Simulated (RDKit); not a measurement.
# Geometry relaxation, with input and output: SiNH6S (charge +1)

- system: SiNH6S, charge +1, SMILES [NH3+][SiH2]S
- method: UFF (RDKit 2026.09.1)

The geometry comes from this level: GFN2-xTB.

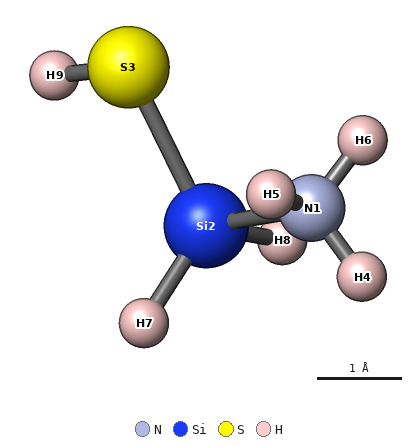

The starting structure (ball-and-stick view, seen at a tilt; atoms are numbered from 1 in the order of the input). Bond lengths as drawn: H–N 1.02 Å, H–S 1.32 Å, H–Si 1.45 Å, N–Si 1.93 Å and S–Si 2.12 Å.

### Results in brief

```json
{"quantity": "outcome", "value": "converged"}
{"quantity": "total energy", "value": "0.000156 hartree"}
{"quantity": "hardware", "value": "1 thread of Arm Neoverse V2, 24 GiB of memory available, shared host"}
{"quantity": "peak memory", "value": "0.074 GiB"}
```

### The input (run.py)
```python
import json
import numpy as np
from rdkit import Chem
from rdkit.Chem import AllChem
from rdkit.Chem import rdDetermineBonds

mol = Chem.MolFromXYZFile("mol.xyz")
rdDetermineBonds.DetermineBonds(mol, charge=1)
print("perceived SMILES:", Chem.MolToSmiles(Chem.RemoveHs(mol)))
symbols = [a.GetSymbol() for a in mol.GetAtoms()]
start = mol.GetConformer().GetPositions().copy()

ff = AllChem.UFFGetMoleculeForceField(mol)
e0 = ff.CalcEnergy()
print(f"start   E = {e0:.5f} kcal/mol")
path, flag, n = [], 1, 0
while flag and n < 2000:
    flag = ff.Minimize(maxIts=20, forceTol=0.0001)
    n += 20
    path.append((n, ff.CalcEnergy(), mol.GetConformer().GetPositions().tolist()))
    print(f"{n:5d}   E = {path[-1][1]:.5f} kcal/mol")
print("converged" if flag == 0 else "iteration limit reached")
final = mol.GetConformer().GetPositions()
for a, p in zip(symbols, final):
    print(f"{a:<2} {p[0]:11.5f} {p[1]:11.5f} {p[2]:11.5f}")
print(f"energy gained {e0 - path[-1][1]:.4f} kcal/mol")
json.dump(dict(symbols=symbols, start=start.tolist(), start_energy=e0, energy=path[-1][1], final=final.tolist(), path=path, success=flag == 0), open("results.json", "w"))
```

### File mol.xyz
```
9

N     -0.502730     0.884910    -0.719410
Si     0.103370    -0.784330     0.030640
S      0.987140     0.046230     1.765330
H     -0.985150     0.760000    -1.611420
H      0.279850     1.524020    -0.878820
H     -1.147040     1.363230    -0.084930
H      0.997980    -1.241660    -1.016740
H     -1.159490    -1.480010     0.195700
H      1.426070    -1.072390     2.319650
```

Command:
```bash
python run.py
```

### Log
```
perceived SMILES: [NH3+][SiH2]S
start   E = 19.16563 kcal/mol
   20   E = 0.10843 kcal/mol
   40   E = 0.09774 kcal/mol
   60   E = 0.09774 kcal/mol
   80   E = 0.09774 kcal/mol
converged
N     -0.53441     0.93377    -0.76413
Si     0.07970    -0.54505     0.03298
S      1.05381    -0.01631     1.87103
H     -1.00739     0.67218    -1.65775
H      0.26510     1.57517    -0.96454
H     -1.21641     1.40885    -0.13171
H      1.04014    -1.21733    -0.85450
H     -1.04307    -1.45107     0.31679
H      1.36254    -1.36021     2.15183
energy gained 19.0679 kcal/mol
```

### Trajectory as extended XYZ (Å, eV, eV/Å), 4 frames, from step=20 to step=80
```
9
Properties=species:S:1:pos:R:3 step=20 energy=0.00470
N    -0.5335    0.9320   -0.7674
Si    0.0806   -0.5445    0.0347
S     1.0552   -0.0164    1.8727
H    -1.0106    0.6731   -1.6599
H     0.2647    1.5763   -0.9618
H    -1.2140    1.4057   -0.1335
H     1.0422   -1.2148   -0.8535
H    -1.0451   -1.4500    0.3206
H     1.3605   -1.3613    2.1481
9
Properties=species:S:1:pos:R:3 step=40 energy=0.00424
N    -0.5344    0.9338   -0.7642
Si    0.0797   -0.5450    0.0330
S     1.0539   -0.0164    1.8710
H    -1.0072    0.6722   -1.6579
H     0.2651    1.5752   -0.9644
H    -1.2166    1.4088   -0.1318
H     1.0400   -1.2173   -0.8545
H    -1.0431   -1.4510    0.3169
H     1.3627   -1.3603    2.1519
9
Properties=species:S:1:pos:R:3 step=60 energy=0.00424
N    -0.5344    0.9338   -0.7641
Si    0.0797   -0.5451    0.0330
S     1.0538   -0.0163    1.8710
H    -1.0074    0.6722   -1.6578
H     0.2651    1.5752   -0.9645
H    -1.2164    1.4088   -0.1317
H     1.0401   -1.2173   -0.8545
H    -1.0431   -1.4511    0.3168
H     1.3625   -1.3602    2.1518
9
Properties=species:S:1:pos:R:3 step=80 energy=0.00424
N    -0.5344    0.9338   -0.7641
Si    0.0797   -0.5451    0.0330
S     1.0538   -0.0163    1.8710
H    -1.0074    0.6722   -1.6578
H     0.2651    1.5752   -0.9645
H    -1.2164    1.4088   -0.1317
H     1.0401   -1.2173   -0.8545
H    -1.0431   -1.4511    0.3168
H     1.3625   -1.3602    2.1518
```

The RDKit run behind this (9 atoms in its input) took 0.16 s on one thread of Arm Neoverse V2. The machine was shared with other jobs.
